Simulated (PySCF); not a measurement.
## C₅H₁₃NOSi: a changed input and its effect

System: C₅H₁₃NOSi.
Method of run A: GIAO PBE0/pcSseg-1 NMR shielding, non-relativistic, gas phase (PySCF 2.14.0).

The geometry comes from this level: PBE0-D3(BJ)/def2-SVP. Text and figures count atoms from 1; the logs count them from 0 in places.

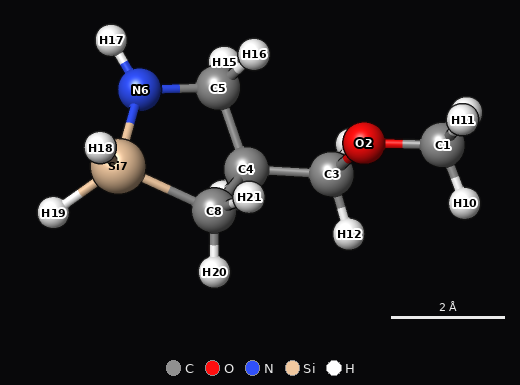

**Figure 1.** The input geometry (ball-and-stick view, seen at a tilt; atoms are numbered from 1 in the order of the input).

## Input, run A
```
{"job": {"kind": "nmr", "xc": "PBE0", "basis": "pcSseg-1"}, "charge": 0, "multiplicity": 1}
C      3.043097    -0.787853    -0.070682
O      1.669878    -0.625847     0.081184
C      1.194917     0.604401    -0.382039
C     -0.304928     0.686694    -0.167859
C     -0.687538     0.661669     1.318830
N     -2.118112     0.430202     1.383846
Si    -2.728387    -0.472615     0.030494
C     -1.080700    -0.430625    -0.887920
H      3.616839    -0.023742     0.491185
H      3.353762    -0.728273    -1.133278
H      3.313580    -1.780614     0.316228
H      1.426055     0.726813    -1.461279
H      1.700528     1.438813     0.150323
H     -0.636456     1.658236    -0.575417
H     -0.416283     1.625118     1.787687
H     -0.094301    -0.125035     1.825857
H     -2.540789     0.483272     2.300974
H     -3.194228    -1.865206     0.344656
H     -3.869823     0.201715    -0.670436
H     -1.148258    -0.254848    -1.972093
H     -0.559246    -1.390225    -0.736103
```

The first line tells a small driver script what to run in PySCF; the rest is the geometry in Å.

Command:
```bash
OMP_NUM_THREADS=1 python <driver script> task.json out
```

Hardware: 1 CPU thread, shared host.

## Output (run A)
```
coarse grid: 17264 points
cycle   1  E = -617.1284139147  dE =  8.751e-01  |g| = 6.494e-01  |ddm| = 3.980e+00
cycle   2  E = -617.0367344656  dE =  9.168e-02  |g| = 9.439e-01  |ddm| = 1.486e+00
cycle   3  E = -617.2157943288  dE = -1.791e-01  |g| = 6.898e-02  |ddm| = 9.722e-01
cycle   4  E = -617.2164585147  dE = -6.642e-04  |g| = 3.267e-02  |ddm| = 6.681e-02
cycle   5  E = -617.2166827310  dE = -2.242e-04  |g| = 8.281e-03  |ddm| = 3.185e-02
cycle   6  E = -617.2166969214  dE = -1.419e-05  |g| = 2.055e-03  |ddm| = 8.736e-03
cycle   7  E = -617.2166978185  dE = -8.971e-07  |g| = 4.529e-04  |ddm| = 2.192e-03
final grid: 160008 points
cycle   8  E = -617.2733301146  dE = -3.527e-05  |g| = 1.129e-02  |ddm| = 2.679e-02
cycle   9  E = -617.2733095686  dE =  2.055e-05  |g| = 1.530e-02  |ddm| = 1.973e-02
cycle  10  E = -617.2733569319  dE = -4.736e-05  |g| = 1.214e-03  |ddm| = 1.171e-02
cycle  11  E = -617.2733572438  dE = -3.119e-07  |g| = 2.019e-04  |ddm| = 1.301e-03
cycle  12  E = -617.2733572515  dE = -7.745e-09  |g| = 7.361e-05  |ddm| = 2.743e-04
cycle  13  E = -617.2733572527  dE = -1.140e-09  |g| = 2.349e-05  |ddm| = 8.254e-05
cycle  14  E = -617.2733572528  dE = -1.260e-10  |g| = 2.243e-06  |ddm| = 2.056e-05
converged SCF energy = -617.2733572528

GIAO shielding tensors (ppm)
atom      isotropic    diamagn.    paramagn.     s11        s22        s33       span
  0 C      125.225     240.508    -115.284     94.145     98.156    183.373     89.228
  1 O      317.388     400.823     -83.435    300.271    302.744    349.149     48.878
  2 C      110.192     246.036    -135.845     83.100     96.499    150.977     67.877
  3 C      142.575     249.603    -107.029    130.106    141.148    156.470     26.364
  4 C      134.387     247.521    -113.134    108.240    131.646    163.276     55.036
  5 N      244.270     322.286     -78.016    189.661    232.199    310.951    121.289
  6 Si     371.011     878.832    -507.821    324.568    355.406    433.058    108.490
  7 C      174.342     251.865     -77.524    153.374    171.439    198.212     44.838
  8 H       28.186      27.435       0.751     24.085     25.707     34.767     10.683
  9 H       28.180      27.510       0.670     24.137     25.711     34.691     10.555
 10 H       27.536      27.642      -0.106     23.358     24.918     34.332     10.973
 11 H       28.055      31.846      -3.791     24.188     27.599     32.378      8.190
 12 H       28.092      31.791      -3.699     24.235     27.898     32.144      7.909
 13 H       29.432      32.849      -3.417     26.154     26.564     35.579      9.425
 14 H       28.407      31.098      -2.692     22.979     28.004     34.237     11.257
 15 H       28.231      32.215      -3.983     22.414     28.367     33.913     11.499
 16 H       31.584      30.065       1.519     21.689     28.536     44.525     22.836
 17 H       26.380      27.827      -1.447     23.211     23.706     32.221      9.010
 18 H       26.374      27.684      -1.310     22.841     23.669     32.610      9.769
 19 H       30.696      30.997      -0.301     26.333     27.328     38.428     12.095
 20 H       29.832      31.951      -2.119     24.270     29.701     35.525     11.255
```

The input of run B differs as follows (lines with − go, lines with + come):
```diff
-"xc": "PBE0"
+"xc": "PBE"
+"pop": false
```

What does this change do to the results?

The total energies belong to different methods, so their difference says nothing on which is more stable or more accurate. The HOMO goes from −6.36 to −4.99 eV. The LUMO goes from 0.95 to 0.08 eV. The dipole moment goes from 1.90 to 1.85 D. Of all shieldings, the largest change is that of O2, by −15.5 ppm. The functional changes from PBE0 to PBE. Exact exchange removes part of the self-interaction error of semilocal functionals, which pushes filled and empty levels apart. The SCF takes 15 iterations against 14.

## Output (run B)
```
coarse grid: 17264 points
cycle   1  E = -616.9746319747  dE =  6.971e-01  |g| = 8.347e-01  |ddm| = 4.049e+00
cycle   2  E = -616.4917913034  dE =  4.828e-01  |g| = 1.689e+00  |ddm| = 3.043e+00
cycle   3  E = -617.1264440330  dE = -6.347e-01  |g| = 1.652e-01  |ddm| = 2.406e+00
cycle   4  E = -617.1309043293  dE = -4.460e-03  |g| = 8.300e-02  |ddm| = 1.994e-01
cycle   5  E = -617.1323062047  dE = -1.402e-03  |g| = 2.123e-02  |ddm| = 8.603e-02
cycle   6  E = -617.1324030121  dE = -9.681e-05  |g| = 7.991e-03  |ddm| = 2.917e-02
cycle   7  E = -617.1324171559  dE = -1.414e-05  |g| = 1.364e-03  |ddm| = 8.312e-03
cycle   8  E = -617.1324175059  dE = -3.500e-07  |g| = 6.323e-04  |ddm| = 2.135e-03
final grid: 160008 points
cycle   9  E = -617.2092899860  dE = -1.827e-05  |g| = 2.001e-02  |ddm| = 3.824e-02
cycle  10  E = -617.2090914918  dE =  1.985e-04  |g| = 3.700e-02  |ddm| = 4.527e-02
cycle  11  E = -617.2093721329  dE = -2.806e-04  |g| = 3.270e-03  |ddm| = 3.193e-02
cycle  12  E = -617.2093744928  dE = -2.360e-06  |g| = 4.821e-04  |ddm| = 3.733e-03
cycle  13  E = -617.2093745447  dE = -5.187e-08  |g| = 1.685e-04  |ddm| = 7.752e-04
cycle  14  E = -617.2093745511  dE = -6.361e-09  |g| = 4.172e-05  |ddm| = 1.789e-04
cycle  15  E = -617.2093745515  dE = -4.318e-10  |g| = 7.192e-06  |ddm| = 5.068e-05
converged SCF energy = -617.2093745515

GIAO shielding tensors (ppm)
atom      isotropic    diamagn.    paramagn.     s11        s22        s33       span
  0 C      118.740     240.930    -122.190     85.320     90.765    180.134     94.813
  1 O      301.911     400.762     -98.851    279.526    288.426    337.781     58.255
  2 C      102.437     246.736    -144.300     74.613     87.094    145.604     70.991
  3 C      135.387     250.010    -114.623    122.322    134.481    149.358     27.036
  4 C      127.168     248.297    -121.129    100.498    123.576    157.429     56.932
  5 N      236.376     320.662     -84.286    180.565    223.206    305.358    124.793
  6 Si     355.618     879.996    -524.378    305.040    339.390    422.423    117.384
  7 C      168.501     250.978     -82.477    146.572    165.306    193.624     47.052
  8 H       27.983      27.416       0.567     23.897     25.626     34.426     10.529
  9 H       27.987      27.510       0.477     23.937     25.664     34.358     10.422
 10 H       27.365      27.840      -0.475     23.425     24.746     33.925     10.501
 11 H       27.829      31.755      -3.926     24.241     27.272     31.974      7.733
 12 H       27.841      31.647      -3.806     24.298     27.576     31.650      7.351
 13 H       29.182      32.745      -3.563     26.012     26.465     35.070      9.058
 14 H       28.187      30.955      -2.769     22.983     27.939     33.639     10.656
 15 H       27.976      32.455      -4.478     22.279     28.049     33.600     11.321
 16 H       31.508      29.880       1.628     21.787     28.897     43.840     22.053
 17 H       26.058      27.903      -1.845     22.824     23.513     31.838      9.014
 18 H       26.058      27.735      -1.678     22.476     23.442     32.255      9.778
 19 H       30.533      30.866      -0.334     26.455     27.321     37.822     11.367
 20 H       29.657      31.999      -2.342     24.265     29.666     35.041     10.776
```

## The two runs side by side

| quantity | run A | run B |
| --- | --- | --- |
| outcome | converged | converged |
| total energy (hartree) | −617.273357 | −617.209375 |
| HOMO (eV) | −6.36 | −4.99 |
| LUMO (eV) | 0.95 | 0.08 |
| dipole moment (D) | 1.90 | 1.85 |
| shielding of C1 (ppm) | 125.2 | 118.7 |
| shielding of O2 (ppm) | 317.4 | 301.9 |
| shielding of C3 (ppm) | 110.2 | 102.4 |
| shielding of C4 (ppm) | 142.6 | 135.4 |
| shielding of C5 (ppm) | 134.4 | 127.2 |
| shielding of N6 (ppm) | 244.3 | 236.4 |
| shielding of Si7 (ppm) | 371.0 | 355.6 |
| SCF iterations | 14 | 15 |
| basis functions | 208 | 208 |
| wall time (shared host) | 2.1 min | 2.2 min |

Hardware for the timed runs behind this: one thread of AMD EPYC. The machines were shared with other jobs.
